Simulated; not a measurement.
Consider NiOsC$_{6}$N$_{6}$.

The calculation's input:

```
crystal:
  lattice:
    - [0.0, 5.081307477, 5.081307477]
    - [5.081307477, 0.0, 5.081307477]
    - [5.081307477, 5.081307477, 0.0]
  atoms:
    - { symbol: Ni, position: [0.5, 0.5, 0.5], spin: 0.37 }
    - { symbol: Os, position: [0.0, 0.0, 0.0] }
    - { symbol: C, position: [0.8007752096, 0.1992247904, 0.1992247904] }
    - { symbol: C, position: [0.1992247904, 0.8007752096, 0.1992247904] }
    - { symbol: C, position: [0.1992247904, 0.1992247904, 0.8007752096] }
    - { symbol: C, position: [0.1992247904, 0.8007752096, 0.8007752096] }
    - { symbol: C, position: [0.8007752096, 0.1992247904, 0.8007752096] }
    - { symbol: C, position: [0.8007752096, 0.8007752096, 0.1992247904] }
    - { symbol: "N", position: [0.6857902969, 0.3142097031, 0.3142097031] }
    - { symbol: "N", position: [0.3142097031, 0.6857902969, 0.3142097031] }
    - { symbol: "N", position: [0.3142097031, 0.3142097031, 0.6857902969] }
    - { symbol: "N", position: [0.3142097031, 0.6857902969, 0.6857902969] }
    - { symbol: "N", position: [0.6857902969, 0.3142097031, 0.6857902969] }
    - { symbol: "N", position: [0.6857902969, 0.6857902969, 0.3142097031] }
basis:
  ecutwfc: 420
kpoints:
  mp_grid: { grid: [6, 6, 6] }
hamiltonian:
  xc: pbe
scf:
  occupations: { method: gaussian, width: 0.1 }
output:
  forces: true
  stress: true
  eigenvalues: true
  populations: true
  write_density: true
  write_potential: true
  elf: true
  volumetric_format: npy
magnetization:
  spin_polarized: true
relax:
  adjacent_minimum: "off"
  f_tol: 0.01
  max_steps: 80
  cell: { stress_tol: 0.05 }
```

Run with:

```sh
dft run input.yaml --threads 1 --pin off --max-ram 2560MiB --backend cpu --events-out ev --progress --plain --runs-dir out
```

Below, planes, directions and counts refer to the conventional cell (a = 10.18 Å, b = 10.18 Å, c = 10.18 Å, α = 90.00°, β = 90.00°, γ = 90.00°).

The fields are those of the run's last geometry, not of the input's.

Space group Fm-3m; a structure generated by program, which may or may not match a known phase; spin-polarised.

Method: DFT PBE, scalar-relativistic, plane waves, PAW.

> Predict the valence pseudo-density, electron localisation function and spin density between the atoms.

C–N (1.17 Å): ρ at the midpoint is about 3.4 e/Å³; the ELF peaks at about 0.85 between the atoms.
Ni–N (1.89 Å): the density is about 0.79 e/Å³ at the midpoint; the ELF peaks at about 0.90 in the valence shell of N, 0.6 Å from its nucleus, and is about 0.35 at the midpoint.
Os–C (2.03 Å): ρ is about 0.9 e/Å³ halfway; the ELF peaks at about 0.90 in the valence shell of C, 0.6 Å from its nucleus, and is about 0.25 at the midpoint.
The largest spin moments sit on Ni: +0.4 μB (×4) in one cell of 56 atoms, with smaller moments on other sites: Os (up to +0.19 μB): parallel main moments (a ferromagnetic arrangement) in this solution. The cell of the calculation (14 atoms) carries 1.0 μB of net spin moment.

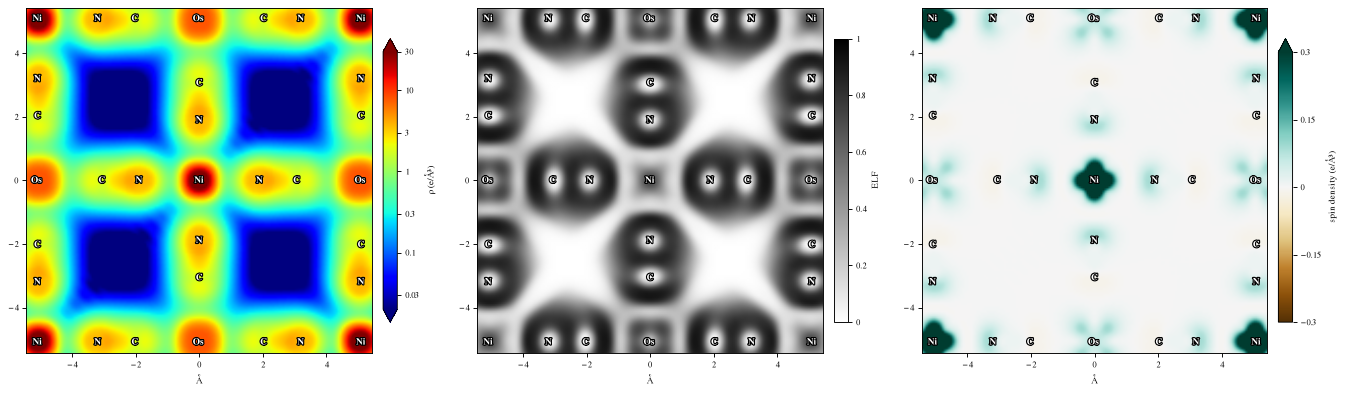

Computed valence pseudo-density, electron localisation function and spin density on the (001) plane of the conventional cell, in this order. 

In a PAW calculation such maps are meaningful between the atoms, not at the nuclei.

Cost: the PBE cell relaxation behind this (14 atoms in its input) took 1.9 min (wall time) on one thread of Intel Xeon 6975P-C (Granite Rapids), with a peak memory of 0.86 GiB. The host was shared with other jobs. The program was a development build.
